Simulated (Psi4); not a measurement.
# Run report: CH4F2OSi, single-point calculation

- system: CH4F2OSi, SMILES C[Si](O)(F)F
- method: B3LYP/def2-TZVP, RKS, dispersion D3(BJ) (Psi4 1.11)

The geometry comes from this level: PBE0-D4/def2-TZVP.

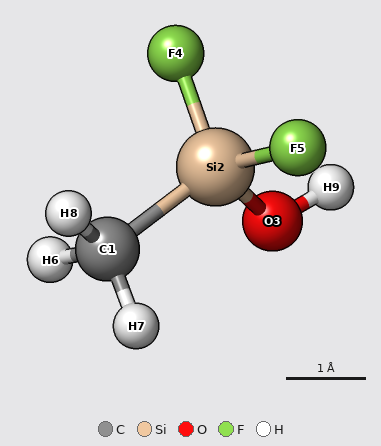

**Figure 1.** The input geometry (ball-and-stick view, seen at a tilt; atoms are numbered from 1 in the order of the input). Bond lengths as drawn: C–H 1.09 Å, C–Si 1.83 Å, F–Si 1.59 Å, H–O 0.96 Å and O–Si 1.62 Å.

## Input file (ch4f2osi.py)
```python
import psi4

psi4.set_memory(1600000000)
psi4.set_num_threads(1)
psi4.set_output_file('run.log', False)

mol = psi4.geometry("""
C     -2.24764025     0.64042818    -0.30651358
Si     1.09623012    -0.24698720    -0.36377228
O      2.04732928    -0.90687957     2.47176177
F      1.56355940    -2.59648370    -2.17677552
F      2.78148788     1.95152017    -1.52670974
H     -3.39300326    -0.90725751     0.43388112
H     -2.53620143     2.29280471     0.89440737
H     -2.91036720     1.09131684    -2.20738909
H      3.76565725    -1.40576726     2.74898459
units bohr
symmetry c1
""")

psi4.set_options({
    'reference': 'rks',
})

e = psi4.energy('b3lyp-d3bj/def2-TZVP')
print(f'total energy {e:.8f} hartree = {e * 27.211386:.5f} eV')
```

Launch command:
```bash
python ch4f2osi.py
```

## Output
```
h
    h
    h

    -----------------------------------------------------------------------

    Memory:     1.5 GiB
    Threads:    1
                ecpint, einsums, f̶o̶r̶t̶e̶, gauxc, gcp, g̶d̶m̶a̶, geometric, g̶p̶u̶_̶d̶f̶c̶c̶,
                i̶n̶t̶e̶g̶r̶a̶t̶o̶r̶x̶x̶, i̶p̶i̶, libefp, m̶d̶i̶, m̶p̶2̶d̶, m̶r̶c̶c̶, ooo,
                o̶p̶e̶n̶f̶e̶r̶m̶i̶o̶n̶p̶s̶i̶4̶, pcmsolver, p̶s̶i̶4̶f̶o̶c̶k̶c̶i̶, p̶s̶i̶x̶a̶s̶,
                p̶y̶e̶i̶n̶s̶u̶m̶s̶, r̶e̶s̶p̶, s̶i̶m̶i̶n̶t̶, s̶n̶s̶m̶p̶2̶,
                v̶2̶r̶d̶m̶_̶c̶a̶s̶s̶c̶f̶

   => Loading Basis Set <=

    Name: DEF2-TZVP
    Role: ORBITAL
    Keyword: BASIS

   => B3LYP-D3(BJ): Empirical Dispersion <=

        s6 =       1.000000
        s8 =       1.988900
        a1 =       0.398100
        a2 =       4.421100

         ---------------------------------------------------------
                                   SCF
                              RKS Reference
                        1 Threads,   1525 MiB Core
         ---------------------------------------------------------

  ==> Geometry <==

    Molecular point group: c1
    Full point group: C1

    Geometry (in Bohr), charge = 0, multiplicity = 1:

       Center              X                  Y                   Z               Mass
    ------------   -----------------  -----------------  -----------------  -----------------
         C           -3.409678272917     0.894551427113     0.130176092498    12.000000000000
         SI          -0.065807902917     0.007136047113     0.072917392498    27.976926534650
         O            0.885291257083    -0.652756322887     2.908451442498    15.994914619570
         F            0.401521377083    -2.342360452887    -1.740085847502    18.998403162730
         F            1.619449857083     2.205643417113    -1.090020067502    18.998403162730
         H           -4.555041282917    -0.653134262887     0.870570792498     1.007825032230
         H           -3.698239452917     2.546927957113     1.331097042498     1.007825032230
         H           -4.072405222917     1.345440087113    -1.770699417502     1.007825032230
         H            2.603619227083    -1.151644012887     3.185674262498     1.007825032230

  Running in c1 symmetry.

  Rotational constants: A =      0.13330  B =      0.12366  C =      0.12089 [cm^-1]
  Rotational constants: A =   3996.08871  B =   3707.37857  C =   3624.19108 [MHz]
  Nuclear repulsion =  263.489156621490508

  Charge       = 0
  Multiplicity = 1
  Electrons    = 50
  Nalpha       = 25
  Nbeta        = 25

  ==> Algorithm <==

  SCF Algorithm Type is DF.
  DIIS enabled.
  MOM disabled.
  Fractional occupation disabled.
  Guess Type is SAD.
  Energy threshold   = 1.00e-06
  Density threshold  = 1.00e-06
  Integral threshold = 1.00e-12

  ==> Primary Basis <==

  Basis Set: DEF2-TZVP
    Blend: DEF2-TZVP
    Number of shells: 73
    Number of basis functions: 185
    Number of Cartesian functions: 210
    Spherical Harmonics?: true
    Max angular momentum: 3

  ==> DFT Potential <==

   => LibXC <=

    Version 7.1.2

   => Composite Functional: B3LYP-D3BJ2B <=

    B3LYP-d3bj2b Hyb-GGA Exchange-Correlation Functional

    Deriv               =              1
    GGA                 =           TRUE
    Meta                =          FALSE

    Exchange Hybrid     =           TRUE
    MP2 Hybrid          =          FALSE

   => Exchange Functionals <=

    0.0800   Slater exchange
    0.7200         Becke 88

   => Exact (HF) Exchange <=

    0.2000               HF

   => Correlation Functionals <=

    0.1900   Vosko, Wilk & Nusair (VWN5_RPA)
    0.8100   Lee, Yang & Parr

   => LibXC Density Thresholds  <==

    XC_HYB_GGA_XC_B3LYP:  1.00E-15

   => Molecular Quadrature <=

    Radial Scheme          =       TREUTLER
    Pruning Scheme         =           NONE
    Nuclear Scheme         =       TREUTLER

    Blocking Scheme        =         OCTREE
    BS radius alpha        =              1
    Pruning alpha          =              1
    Radial Points          =             75
    Spherical Points       =            302
    Total Points           =         194468
    Total Blocks           =           1479
    Max Points             =            256
    Max Functions          =            179
    Weights Tolerance      =       1.00E-15

   => Loading Basis Set <=

    Name: (DEF2-TZVP AUX)
    Role: JKFIT
    Keyword: DF_BASIS_SCF

  ==> Integral Setup <==

  DFHelper Memory: AOs need 0.135 GiB; user supplied 0.411 GiB.
  SCF_SUBTYPE=INCORE selected. In-core MEM_DF algorithm will be used.
  Using in-core AOs.

  ==> MemDFJK: Density-Fitted J/K Matrices <==

    J tasked:                   Yes
    K tasked:                   Yes
    wK tasked:                   No
    Memory [MiB]:               420
    Algorithm:                 Core
    Schwarz Cutoff:           1E-12
    Mask sparsity (%):       2.6297
    Fitting Condition:        1E-10

   => Auxiliary Basis Set <=

  Basis Set: (DEF2-TZVP AUX)
    Blend: DEF2-UNIVERSAL-JKFIT
    Number of shells: 162
    Number of basis functions: 506
    Number of Cartesian functions: 603
    Spherical Harmonics?: true
    Max angular momentum: 4

  Cached 100.0% of DFT collocation blocks in 0.707 [GiB].

  Minimum eigenvalue in the overlap matrix is 1.2213990826E-03.
  Reciprocal condition number of the overlap matrix is 1.7357632392E-04.
    Using symmetric orthogonalization.

  ==> Pre-Iterations <==

  SCF Guess: Superposition of Atomic Densities via on-the-fly atomic UHF (no occupation information).

   -------------------------
    Irrep   Nso     Nmo
   -------------------------
     A        185     185
   -------------------------
    Total     185     185
   -------------------------

  ==> Iterations <==

                           Total Energy        Delta E     RMS |[F,P]|

   @DF-RKS iter SAD:  -604.58103745224025   -6.04581e+02   0.00000e+00
   @DF-RKS iter   1:  -604.83781727263465   -2.56780e-01   6.14438e-03 ADIIS/DIIS
   @DF-RKS iter   2:  -604.43710566457901    4.00712e-01   8.03163e-03 ADIIS/DIIS
   @DF-RKS iter   3:  -605.30166698977632   -8.64561e-01   1.09154e-03 ADIIS/DIIS
   @DF-RKS iter   4:  -605.31393841357897   -1.22714e-02   4.20185e-04 ADIIS/DIIS
   @DF-RKS iter   5:  -605.31618819148400   -2.24978e-03   7.77347e-05 DIIS
   @DF-RKS iter   6:  -605.31622723405417   -3.90426e-05   3.57085e-05 DIIS
   @DF-RKS iter   7:  -605.31624218296849   -1.49489e-05   3.63227e-06 DIIS
   @DF-RKS iter   8:  -605.31624231811406   -1.35146e-07   9.15147e-07 DIIS
  Energy and wave function converged.

  ==> Post-Iterations <==

   Electrons on quadrature grid:
      Ntotal   =   50.0000086613 ; deviation = 8.661e-06

    Orbital Energies [Eh]
    ---------------------

    Doubly Occupied:

       1A    -66.179253     2A    -24.677850     3A    -24.677836
       4A    -19.148204     5A    -10.170992     6A     -5.332829
       7A     -3.692850     8A     -3.692168     9A     -3.689302
      10A     -1.206486    11A     -1.186330    12A     -1.029613
      13A     -0.722919    14A     -0.584728    15A     -0.533781
      16A     -0.501573    17A     -0.471536    18A     -0.460707
      19A     -0.443382    20A     -0.431929    21A     -0.422417
      22A     -0.412347    23A     -0.386628    24A     -0.360958
      25A     -0.357690

    Virtual:

      26A      0.010571    27A      0.042460    28A      0.077241
      29A      0.077306    30A      0.096167    31A      0.099146
      32A      0.135653    33A      0.165394    34A      0.180620
      35A      0.198215    36A      0.199926    37A      0.219982
      38A      0.228759    39A      0.249935    40A      0.308070
      41A      0.362199    42A      0.369989    43A      0.388315
      44A      0.410278    45A      0.411347    46A      0.448897
      47A      0.448930    48A      0.468485    49A      0.485101
      50A      0.519065    51A      0.520980    52A      0.598948
      53A      0.622820    54A      0.624548    55A      0.639188
      56A      0.650738    57A      0.718164    58A      0.737893
      59A      0.769347    60A      0.777499    61A      0.795747
      62A      0.806507    63A      0.839839    64A      0.927519
      65A      0.961327    66A      0.981550    67A      0.993665
      68A      1.006003    69A      1.026929    70A      1.063830
      71A      1.107577    72A      1.120434    73A      1.132712
      74A      1.180085    75A      1.248204    76A      1.270456
      77A      1.333139    78A      1.348500    79A      1.356315
      80A      1.429767    81A      1.477324    82A      1.515006
      83A      1.553633    84A      1.574040    85A      1.579837
      86A      1.616638    87A      1.632810    88A      1.655463
      89A      1.744313    90A      1.848258    91A      1.892766
      92A      1.896548    93A      1.921757    94A      1.976072
      95A      2.019046    96A      2.042613    97A      2.075866
      98A      2.159517    99A      2.190715   100A      2.206705
     101A      2.277666   102A      2.278684   103A      2.326216
     104A      2.347504   105A      2.368528   106A      2.376783
     107A      2.493602   108A      2.524069   109A      2.534508
     110A      2.552649   111A      2.569989   112A      2.600753
     113A      2.622896   114A      2.634652   115A      2.696070
     116A      2.756873   117A      2.758987   118A      2.856086
     119A      2.958822   120A      3.110761   121A      3.113605
     122A      3.224856   123A      3.256413   124A      3.315594
     125A      3.321000   126A      3.323737   127A      3.362822
     128A      3.365592   129A      3.373737   130A      3.440252
     131A      3.545455   132A      3.551673   133A      3.580083
     134A      3.710463   135A      3.769701   136A      3.828418
     137A      4.065680   138A      4.089829   139A      4.217316
     140A      4.219900   141A      4.366179   142A      5.129920
     143A      5.146065   144A      5.192957   145A      5.215029
     146A      5.408566   147A      5.449023   148A      6.195084
     149A      6.261456   150A      6.359370   151A      6.377562
     152A      6.471542   153A      6.551702   154A      6.555802
     155A      6.788820   156A      6.842978   157A      6.847759
     158A      6.856654   159A      6.857180   160A      6.863001
     161A      6.880046   162A      6.880047   163A      6.904292
     164A      6.917703   165A      6.922462   166A      6.949973
     167A      7.014874   168A      7.061039   169A      7.237490
     170A      7.276780   171A      8.301577   172A      8.307505
     173A      8.324811   174A      8.380515   175A      8.577391
     176A      8.590143   177A      8.623689   178A      8.677223
     179A      8.725421   180A      8.840033   181A     11.967515
     182A     22.179607   183A     43.453451   184A     56.871199
     185A     56.925465

    Final Occupation by Irrep:
              A
    DOCC [    25 ]
    NA   [    25 ]
    NB   [    25 ]

  @DF-RKS Final Energy:  -605.31624231811406

   => Energetics <=

    Nuclear Repulsion Energy =            263.4891566214905083
    One-Electron Energy =               -1362.7453416523685519
    Two-Electron Energy =                 540.4802123392186104
    DFT Exchange-Correlation Energy =     -46.5303416329343236
    Empirical Dispersion Energy =          -0.0099279935204132
    VV10 Nonlocal Energy =                  0.0000000000000000
    Total Energy =                       -605.3162423181140639

Computation Completed

Properties will be evaluated at   0.000000,   0.000000,   0.000000 [a0]

Properties computed using the SCF density matrix

 Multipole Moments:

 ------------------------------------------------------------------------------------
     Multipole            Electronic (a.u.)      Nuclear  (a.u.)        Total (a.u.)
 ------------------------------------------------------------------------------------

 L = 1.  Multiply by 2.5417464519 to convert [e a0] to [Debye]
 Dipole X            :          5.6587747           -5.8303758           -0.1716011
 Dipole Y            :         -1.1104717            1.1022991           -0.0081726
 Dipole Z            :         -2.8354131            3.2152010            0.3797879
 Magnitude           :                                                    0.4168364

 ------------------------------------------------------------------------------------

	total time  =         14 seconds =       0.23 minutes
```

## Standard output
```
total energy -605.31624232 hartree = -16471.49392 eV
```

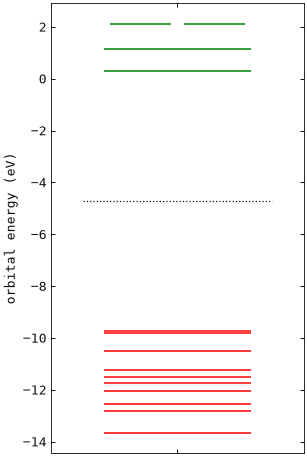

**Figure 2.** Orbital energies near the frontier; the dotted line parts filled from empty levels, and levels within 0.02 eV of each other stand side by side. Highest filled −9.73 eV, lowest empty 0.29 eV, 10.02 eV apart.

## Results in brief

```tsv
quantity	value
outcome	converged
total energy	−605.316242 hartree
dispersion energy	−0.009928 hartree
basis functions	185
HOMO	−9.73 eV
LUMO	0.29 eV
dipole moment	1.06 D
hardware	1 thread of Intel Xeon @ 2.50GHz (Skylake/Cascade Lake), 160 GiB of memory available, shared host
wall time	16 s
peak memory	1.1 GiB
```
